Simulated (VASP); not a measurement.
# Cd: surface energy and work function by face

Aim: compare the low-index faces of Cd at one level of theory.

Calculated with VASP 6.6.1; r2SCAN; plane waves and PAW (Cd).

## (1) The starting structure

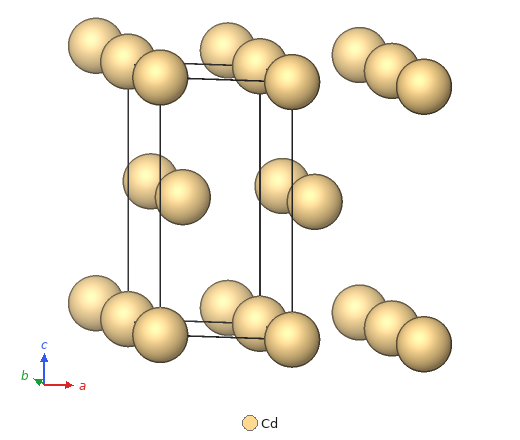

The starting structure, seen slightly off an axis (cadmium orange). 2×2×1 cells are drawn. Some periodic images of atoms are drawn too.

## (2) The bulk reference, job relaxation, k-mesh 15×15×7

The bulk crystal is relaxed first, so that the slabs are cut at this functional's lattice.

INCAR reads:

```
SYSTEM = Cd
PREC = Accurate
ENCUT = 420
EDIFF = 1E-06
NELM = 120
ISMEAR = 1
SIGMA = 0.15
LREAL = .FALSE.
ALGO = Normal
METAGGA = R2SCAN
LASPH = .TRUE.
NBANDS = 18
LORBIT = 11
LWAVE = .FALSE.
LCHARG = .FALSE.
KPAR = 4
IBRION = 2
NSW = 30
ISIF = 3
EDIFFG = -0.01
POTIM = 0.4
```

POSCAR reads:

```
Cd
1.0
    2.9800000000      0.0000000000      0.0000000000
   -1.4900000000      2.5807557033      0.0000000000
    0.0000000000      0.0000000000      5.6202800000
Cd
2
Direct
    0.0000000000      0.0000000000      0.0000000000
    0.3333333333      0.6666666667      0.5000000000
```

KPOINTS reads:

```
Automatic mesh
0
Gamma
15 15 7
0 0 0
```

Potentials, in the order of the species: Cd (PBE family, release 64).

Launch:

```bash
> mpirun -np 4 vasp_std
```

Log:

```text
[banner, memory and clock lines left out]
running    4 mpi-ranks, on    1 nodes
 distrk:  each k-point on    1 cores,    4 groups
 distr:  one band on    1 cores,    1 groups

 POSCAR found type information on POSCAR Cd
 POSCAR found :  1 types and       2 ions
|                                                                             |
|               ----> ADVICE to this user running VASP <----                  |
|                                                                             |
|     You enforced a specific xc type in the INCAR file but a different       |
|     [... a line on the potential file left out ...]
|     I HOPE YOU KNOW WHAT YOU ARE DOING!                                     |
|                                                                             |

 LDA part: xc-table for (None), standard interpolation
 POSCAR, INCAR and KPOINTS ok, starting setup
 FFT: planning ... GRIDC
 FFT: planning ... GRID_SOFT
 FFT: planning ... GRID
 WAVECAR not read
 entering main loop
       N       E                     dE             d eps       ncg     rms          rms(c)
DAV:   1     0.114765285136E+03    0.11477E+03   -0.12301E+04  4016   0.117E+03
DAV:   2    -0.436899777475E+02   -0.15846E+03   -0.15374E+03  3992   0.328E+02
DAV:   3    -0.473602056862E+02   -0.36702E+01   -0.36647E+01  4500   0.590E+01
DAV:   4    -0.473666421428E+02   -0.64365E-02   -0.64360E-02  4306   0.223E+00
DAV:   5    -0.473666671336E+02   -0.24991E-04   -0.24991E-04  4224   0.137E-01    0.479E+00
DAV:   6    -0.401834358721E+02    0.71832E+01   -0.48101E+00  4044   0.287E+01    0.649E+00
DAV:   7    -0.401728119496E+02    0.10624E-01   -0.77763E-02  4084   0.362E+00    0.455E+00
DAV:   8    -0.401956614357E+02   -0.22849E-01   -0.14560E-01  4312   0.431E+00    0.330E-01
DAV:   9    -0.401968394507E+02   -0.11780E-02   -0.70239E-03  4512   0.879E-01    0.197E-01
DAV:  10    -0.401968571868E+02   -0.17736E-04   -0.15768E-03  4066   0.425E-01    0.344E-02
DAV:  11    -0.401968764407E+02   -0.19254E-04   -0.69529E-05  4310   0.706E-02    0.421E-02
DAV:  12    -0.401968692372E+02    0.72035E-05   -0.39542E-05  4470   0.766E-02    0.328E-03
DAV:  13    -0.401968706413E+02   -0.14040E-05   -0.43887E-06  4174   0.230E-02    0.713E-03
DAV:  14    -0.401968699329E+02    0.70832E-06   -0.11212E-06  2038   0.138E-02
   1 F= -.40196870E+02 E0= -.40196854E+02  d E =-.401969E+02
 curvature:   0.00 expect dE= 0.000E+00 dE for cont linesearch  0.000E+00
 trial: gam= 0.00000 g(F)=  0.399E-48 g(S)=  0.235E-02 ort = 0.000E+00 (trialstep = 0.100E+01)
 search vector abs. value=  0.235E-02
 bond charge predicted
       N       E                     dE             d eps       ncg     rms          rms(c)
DAV:   1    -0.402072244164E+02   -0.10354E-01   -0.42849E-01  4046   0.547E+00    0.465E-01
DAV:   2    -0.402009212728E+02    0.63031E-02   -0.44879E-03  4054   0.725E-01    0.268E-01
DAV:   3    -0.401989741191E+02    0.19472E-02   -0.28260E-03  4046   0.553E-01    0.724E-02
DAV:   4    -0.401990265360E+02   -0.52417E-04   -0.33840E-04  4112   0.207E-01    0.631E-02
DAV:   5    -0.401990319136E+02   -0.53776E-05   -0.34806E-06  3384   0.121E-02    0.240E-02
DAV:   6    -0.401990314787E+02    0.43490E-06   -0.40753E-06  3958   0.198E-02
   2 F= -.40199031E+02 E0= -.40198890E+02  d E =-.216155E-02
[...]
3 F= -.40201218E+02 E0= -.40201073E+02  d E =-.434850E-02
[...]
4 F= -.40201561E+02 E0= -.40201435E+02  d E =-.469120E-02
[...]
5 F= -.40202434E+02 E0= -.40202261E+02  d E =-.873144E-03
 trial-energy change:   -0.000873  1 .order   -0.000923   -0.002080    0.000235
 step:   1.2460(harm=  1.2644)  dis= 0.00000  next Energy=   -40.202448 (dE=-0.887E-03)
 bond charge predicted
       N       E                     dE             d eps       ncg     rms          rms(c)
DAV:   1    -0.402031188314E+02   -0.68365E-03   -0.14903E-02  4042   0.139E+00    0.190E-01
DAV:   2    -0.402024916010E+02    0.62723E-03   -0.14512E-03  4068   0.504E-01    0.586E-02
DAV:   3    -0.402024603758E+02    0.31225E-04   -0.73017E-05  4122   0.912E-02    0.488E-02
DAV:   4    -0.402024545980E+02    0.57778E-05   -0.18124E-05  4092   0.382E-02    0.675E-03
DAV:   5    -0.402024545102E+02    0.87782E-07   -0.13900E-06  2680   0.143E-02
   6 F= -.40202455E+02 E0= -.40202287E+02  d E =-.893379E-03
 curvature:  -0.89 expect dE=-0.122E-05 dE for cont linesearch -0.118E-05
 trial: gam= 0.00000 g(F)=  0.825E-51 g(S)=  0.137E-05 ort =-0.529E-04 (trialstep = 0.137E+01)
 search vector abs. value=  0.137E-05
 reached required accuracy - stopping structural energy minimisation
```

The job ended after 2 min (4 MPI ranks of Intel Xeon 6975P-C (Granite Rapids), shared host; peak memory 0.68 GiB; 8 min of CPU time).

The logs omit lines about the potential files and the build; timing stands in the text.

Parts of OUTCAR (step 2):

```text
ion  position               nearest neighbor table
   1  0.000  0.000  0.000-   2 3.29   2 3.29   2 3.29   2 3.29   2 3.29   2 3.29
   2  0.333  0.667  0.500-   1 3.29   1 3.29   1 3.29   1 3.29   1 3.29   1 3.29

  LATTYP: Found a hexagonal cell.
 ALAT       =     2.9800000000
 C/A-ratio  =     1.8860000000

 Subroutine GETGRP returns: Found 24 space group operations
 (whereof 12 operations were pure point group operations)

The static configuration has the point symmetry D_3h.
 The point group associated with its full space group is D_6h.

 Found    108 irreducible k-points:

   k-points           NKPTS =    108   k-points in BZ     NKDIM =    108   number of bands    NBANDS=     18

   dimension x,y,z NGX =    20 NGY =   20 NGZ =   40
   dimension x,y,z NGXF=    40 NGYF=   40 NGZF=   80

   ENCUT  =  420.0 eV  30.87 Ry    5.56 a.u.   4.98  4.98  9.39*2*pi/ulx,y,z

   NELECT =      24.0000    total number of electrons

 k-points in reciprocal lattice and weights: Automatic mesh
   0.00000000  0.00000000  0.00000000       0.001
   0.06666667  0.00000000  0.00000000       0.004
   0.13333333  0.00000000  0.00000000       0.004
   0.20000000  0.00000000  0.00000000       0.004
   0.26666667  0.00000000  0.00000000       0.004
   0.33333333 -0.00000000  0.00000000       0.004
   0.40000000  0.00000000  0.00000000       0.004
   0.46666667  0.00000000  0.00000000       0.004
   0.06666667  0.06666667  0.00000000       0.004
[...]
0.33333333  0.26666667  0.42857143       0.015
   0.33333333  0.33333333  0.42857143       0.003

 average (electrostatic) potential at core
       1 -45.0173       2 -45.0173

 E-fermi :   2.9286

 k-point     1 :       0.0000    0.0000    0.0000
  band No.  band energies     occupation
    ...
      9      -6.2438      2.00000
     10      -6.0509      2.00000
     11      -6.0509      2.00000
     12      -0.6750      2.00000
     13      -0.2670      2.00000
     14      12.9658      0.00000
     15      17.5064      0.00000
     16      18.2073      0.00000
     17      18.9646      0.00000
     18      18.9646      0.00000

 k-point     2 :       0.0667    0.0000    0.0000
  band No.  band energies     occupation
    ...
      9      -6.1467      2.00000
     10      -6.1126      2.00000
     11      -6.0513      2.00000
     12      -0.6058      2.00000
     13      -0.0860      2.00000
     14      13.1219      0.00000
     15      16.7057      0.00000
     16      17.5260      0.00000
     17      17.9416      0.00000
     18      18.0731      0.00000

 k-point     3 :       0.1333    0.0000    0.0000
  band No.  band energies     occupation
    ...
      9      -6.2569      2.00000
     10      -6.0544      2.00000
     11      -5.8207      2.00000
     12      -0.3865      2.00000
     13       0.4282      2.00000
     14      13.5730      0.00000
     15      14.0270      0.00000
     16      16.5043      0.00000
     17      17.3977      0.00000
     18      17.5344      0.00000

  Total       -0.0026664     -0.0026664     -0.0075238      0.0000000     -0.0000000     -0.0000000
  in kB       -0.0978748     -0.0978748     -0.2761689      0.0000000     -0.0000000     -0.0000000
  external PRESSURE =      -0.1573062 kB  Pullay stress =       0.0000000 kB

  energy-cutoff  :      420.00
  volume of cell :       43.65
      direct lattice vectors                 reciprocal lattice vectors
     2.959009322 -0.000000000  0.000000000     0.337950946  0.195116070  0.000000000
    -1.479504661  2.562577243  0.000000000     0.000000000  0.390232140 -0.000000000
    -0.000000000  0.000000000  5.756367888    -0.000000000 -0.000000000  0.173720655

 POSITION                                       TOTAL-FORCE (eV/Angst)
 -----------------------------------------------------------------------------------
      0.00000      0.00000      0.00000        -0.000000     -0.000000     -0.000000
     -0.00000      1.70838      2.87818         0.000000      0.000000      0.000000
 -----------------------------------------------------------------------------------
    total drift:                               -0.000000      0.000000     -0.000000

  FREE ENERGIE OF THE ION-ELECTRON SYSTEM (eV)
  ---------------------------------------------------
  free  energy   TOTEN  =       -40.2024545102 eV

  energy  without entropy=      -40.2019533294  energy(sigma->0) =      -40.20228745

 reached required accuracy - stopping structural energy minimisation

 total charge
# of ion       s       p       d       tot
------------------------------------------
    1        0.522   0.321   9.487  10.330
    2        0.522   0.321   9.487  10.330
--------------------------------------------------
tot          1.044   0.642  18.974  20.661

[... 3 further parts left out ...]
```

CONTCAR:

```
Cd
   1.00000000000000
     2.9590093215578928   -0.0000000000000000    0.0000000000000000
    -1.4795046607789464    2.5625772425259887    0.0000000000000000
    -0.0000000000000000    0.0000000000000000    5.7563678875146023
  Cd
     2
Direct
     0.0000000000000000    0.0000000000000000    0.0000000000000000
     0.3333333332999970    0.6666666667000030    0.5000000000000000
```

The PAW data sets were made with PBE, which is usual practice but a small mismatch for other functionals. The run keeps the 24 symmetry operations of its start, so it cannot find a distortion of lower symmetry.

The steps of the relaxation:

```tsv
step	energy less that of the first step (eV)	largest force (eV/Å)	pressure (GPa)	volume (Å³)
1	0.0000	0.0000	-0.02	43.22
2	-0.0022	0.0000	0.14	43.21
3	-0.0043	0.0000	0.76	43.17
4	-0.0047	0.0000	0.56	43.18
5	-0.0056	0.0000	-0.06	43.71
6	-0.0056	0.0000	-0.02	43.65
```

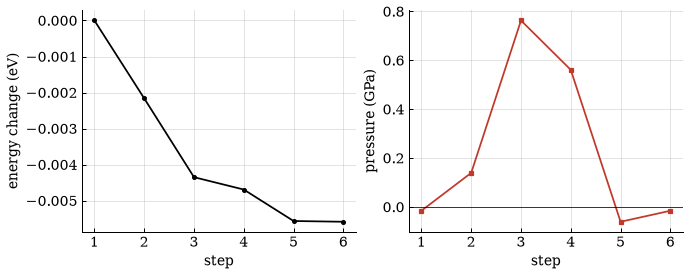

Energy and pressure along the relaxation.

```tsv
conventional cell, symmetrised	before	after	change
a (Å)	2.980	2.959	-0.7 %
b (Å)	2.980	2.959	-0.7 %
c (Å)	5.620	5.756	+2.4 %
volume (Å³/atom)	21.61	21.82	+1.0 %
```

The relaxed structure:

```cif
data_structure
_symmetry_space_group_name_H-M 'P 1'
_symmetry_Int_Tables_number 1
_cell_length_a 2.9590
_cell_length_b 2.9590
_cell_length_c 5.7564
_cell_angle_alpha 90.000
_cell_angle_beta 90.000
_cell_angle_gamma 120.000
_cell_volume 43.65
loop_
_atom_site_label
_atom_site_type_symbol
_atom_site_fract_x
_atom_site_fract_y
_atom_site_fract_z
_atom_site_occupancy
Cd1 Cd 0.00000 0.00000 0.00000 1
Cd2 Cd 0.33333 0.66667 0.50000 1
```

This step gave:

```
electronic cycles       : 45
electrons               : 24
free energy (TOTEN)     : -40.20 eV
energy at zero smearing : -40.20 eV
Fermi energy            : 2.929 eV
metallic                : yes
```

The run ended after 6 ionic steps, 0.006 eV below its first step, once forces and stress met EDIFFG = -0.01.

Energy at zero smearing: -40.20229 eV.

## (3) The bulk reference, job self-consistent run, k-mesh 18×18×8

INCAR reads:

```
SYSTEM = Cd
PREC = Normal
ENCUT = 320
EDIFF = 1E-06
NELM = 120
ISMEAR = 1
SIGMA = 0.15
LREAL = .FALSE.
ALGO = Normal
METAGGA = R2SCAN
LASPH = .TRUE.
NBANDS = 18
LORBIT = 11
LWAVE = .FALSE.
LCHARG = .FALSE.
KPAR = 4
```

POSCAR reads:

```
Cd
1.0
    2.9590093216      0.0000000000      0.0000000000
   -1.4795046608      2.5625772425      0.0000000000
    0.0000000000      0.0000000000      5.7563678875
Cd
2
Direct
    0.0000000000      0.0000000000      0.0000000000
    0.3333333333      0.6666666667      0.5000000000
```

KPOINTS reads:

```
Automatic mesh
0
Gamma
18 18 8
0 0 0
```

Launch:

```bash
> mpirun -np 4 vasp_std
```

Log:

```text
[banner, memory and clock lines left out]
running    4 mpi-ranks, on    1 nodes
 distrk:  each k-point on    1 cores,    4 groups
 distr:  one band on    1 cores,    1 groups

 POSCAR found type information on POSCAR Cd
 POSCAR found :  1 types and       2 ions
 [... a notice as in an earlier step ...]

 LDA part: xc-table for (None), standard interpolation
 POSCAR, INCAR and KPOINTS ok, starting setup
 FFT: planning ... GRIDC
 FFT: planning ... GRID_SOFT
 FFT: planning ... GRID
 WAVECAR not read
 entering main loop
       N       E                     dE             d eps       ncg     rms          rms(c)
DAV:   1     0.849310126090E+02    0.84931E+02   -0.10603E+04  7036   0.938E+02
DAV:   2    -0.446390324644E+02   -0.12957E+03   -0.12645E+03  6896   0.291E+02
DAV:   3    -0.473671244524E+02   -0.27281E+01   -0.27236E+01  7590   0.491E+01
DAV:   4    -0.473712813479E+02   -0.41569E-02   -0.41567E-02  7260   0.167E+00
DAV:   5    -0.473712980498E+02   -0.16702E-04   -0.16702E-04  7290   0.108E-01    0.474E+00
DAV:   6    -0.401956685101E+02    0.71756E+01   -0.46834E+00  6924   0.277E+01    0.680E+00
DAV:   7    -0.401838321180E+02    0.11836E-01   -0.63637E-02  6986   0.310E+00    0.498E+00
DAV:   8    -0.402031358475E+02   -0.19304E-01   -0.16397E-01  7278   0.450E+00    0.368E-01
DAV:   9    -0.402031483441E+02   -0.12497E-04   -0.70490E-03  7570   0.942E-01    0.187E-01
DAV:  10    -0.402031994829E+02   -0.51139E-04   -0.17916E-03  7076   0.443E-01    0.389E-02
DAV:  11    -0.402032047282E+02   -0.52453E-05   -0.80007E-05  7372   0.854E-02    0.396E-02
DAV:  12    -0.402031991533E+02    0.55749E-05   -0.39135E-05  7502   0.731E-02    0.252E-03
DAV:  13    -0.402032004933E+02   -0.13400E-05   -0.30868E-06  6000   0.189E-02    0.663E-03
DAV:  14    -0.402032000371E+02    0.45626E-06   -0.78749E-07  3488   0.113E-02
   1 F= -.40203200E+02 E0= -.40203190E+02  d E =-.300931E-04
```

The job ended after 26 s (4 MPI ranks; peak memory 0.62 GiB).

Parts of OUTCAR (step 3):

```text
  LATTYP: Found a hexagonal cell.
 ALAT       =     2.9590093216
 C/A-ratio  =     1.9453699742

 Found    185 irreducible k-points:

   k-points           NKPTS =    185   k-points in BZ     NKDIM =    185   number of bands    NBANDS=     18

   dimension x,y,z NGX =    14 NGY =   14 NGZ =   28
   dimension x,y,z NGXF=    28 NGYF=   28 NGZF=   56

   ENCUT  =  320.0 eV  23.52 Ry    4.85 a.u.   4.32  4.32  8.40*2*pi/ulx,y,z

   NELECT =      24.0000    total number of electrons

 E-fermi :   2.9066

 k-point     1 :       0.0000    0.0000    0.0000
  band No.  band energies     occupation
    ...
      9      -6.2368      2.00000
     10      -6.0270      2.00000
     11      -6.0270      2.00000
     12      -0.6733      2.00000
     13      -0.2679      2.00000
     14      12.9591      0.00000
     15      17.5206      0.00000
     16      18.2101      0.00000
     17      18.9640      0.00000
     18      18.9643      0.00000

 k-point     2 :       0.0556   -0.0000    0.0000
  band No.  band energies     occupation
    ...
      9      -6.1772      2.00000
     10      -6.0707      2.00000
     11      -6.0272      2.00000
     12      -0.6256      2.00000
     13      -0.1414      2.00000
     14      13.0679      0.00000
     15      17.1253      0.00000
     16      17.5444      0.00000
     17      18.1665      0.00000
     18      18.1783      0.00000

  Total        0.1222412      0.1222412      0.1348063     -0.0000000      0.0000000      0.0000000
  in kB        4.4870038      4.4870038      4.9482185     -0.0000000      0.0000000      0.0000000
  external PRESSURE =       4.6407420 kB  Pullay stress =       0.0000000 kB

  energy-cutoff  :      320.00
  volume of cell :       43.65
      direct lattice vectors                 reciprocal lattice vectors
     2.959009322  0.000000000  0.000000000     0.337950946  0.195116070  0.000000000
    -1.479504661  2.562577243  0.000000000     0.000000000  0.390232140  0.000000000
     0.000000000  0.000000000  5.756367887     0.000000000  0.000000000  0.173720655

 POSITION                                       TOTAL-FORCE (eV/Angst)
 -----------------------------------------------------------------------------------
      0.00000      0.00000      0.00000         0.000000      0.000000      0.000000
     -0.00000      1.70838      2.87818        -0.000000     -0.000000      0.000000
 -----------------------------------------------------------------------------------
    total drift:                               -0.000000      0.000000     -0.000000

  FREE ENERGIE OF THE ION-ELECTRON SYSTEM (eV)
  ---------------------------------------------------
  free  energy   TOTEN  =       -40.2032000371 eV

  energy  without entropy=      -40.2031699440  energy(sigma->0) =      -40.20319001

 total charge
# of ion       s       p       d       tot
------------------------------------------
    1        0.523   0.322   9.466  10.311
    2        0.523   0.322   9.466  10.311
--------------------------------------------------
tot          1.046   0.644  18.931  20.621

[... 2 parts as in an earlier step ...]

[... 7 further parts left out ...]
```

Numbers from this step:

| Item | Value |
| --- | --- |
| electronic cycles | 14 |
| Fermi energy | 2.907 eV |

Energy at zero smearing: -40.20319 eV.

The run ends at a pressure of 0.46 GPa.

(Continued in part 2 of 4.)

[Lines on the potential files, build, host, timing and source positions are cut from VASP's logs without a mark.]

[Logs are printed without paths, hosts, clocks, repeated set-up lines and the standing remarks that a program may print on its own settings, such as how far it seeks lower states.]

[Hosts, paths, dates, database ids (printed as entryN), source tags and the programs' standing remarks are cut or masked in the printed files.]

[Runs that stopped without an error message from VASP are left out.]

[In band tables of VASP the shares of atoms and orbitals are scaled to a sum of 1 inside the atoms' spheres.]
